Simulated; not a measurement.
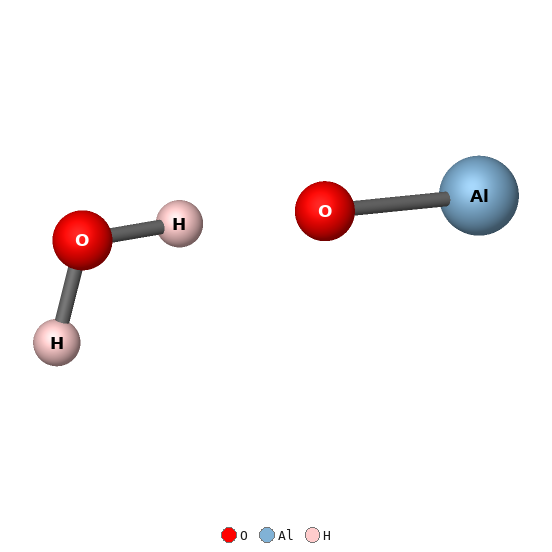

Charge −1, singlet. The geometry was computed by an optimisation with PBE0-D4/def2-TZVPD. No frequency run is at hand to confirm it as a minimum. Properties computed with RHF-CCSD(T), frozen core/def2-TZVPPD.

Computed properties:

The species is AlH₂O₂⁻.
- T1 diagnostic: 0.022

A run of the CCSD(T)/def2-TZVPPD calculation behind this (5 atoms in its input) took 31 s (wall time) on 2 threads of Intel Xeon at 2.5 GHz. The host was shared, so the time is rough. The program was a development build.
